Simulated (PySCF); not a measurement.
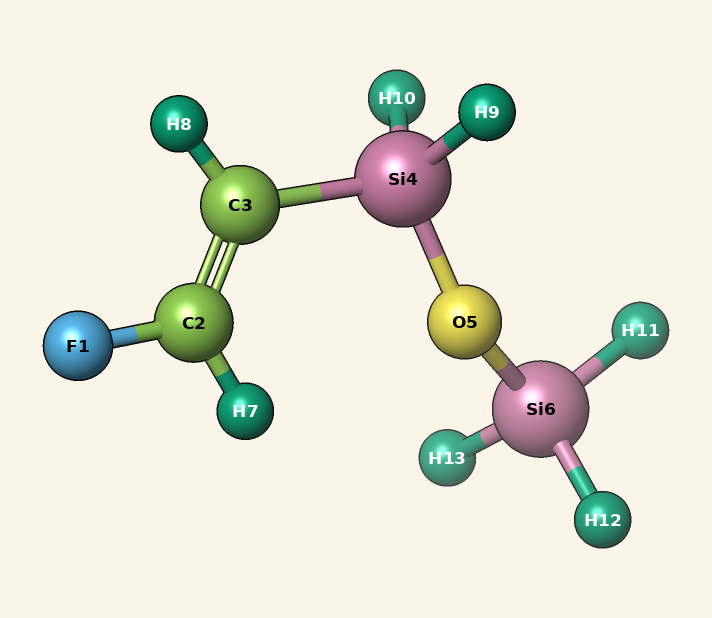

Atoms fade into the background with distance from the viewer. Computed geometry: PBE0-D3(BJ)/def2-SVP optimisation. No frequency run is at hand to confirm it as a minimum.

Find the stereocentres and stereogenic double bonds.

Double bonds: C2=C3.

What are the Cahn–Ingold–Prelog descriptors?

C2=C3: E.

Timing: the PBE0-D3(BJ)/def2-SVP geometry optimisation behind this (13 atoms in its input) took 1.9 min (wall time) on one thread of Arm Neoverse V2, with a peak memory of 0.52 GiB. The host was shared, so the time is rough.
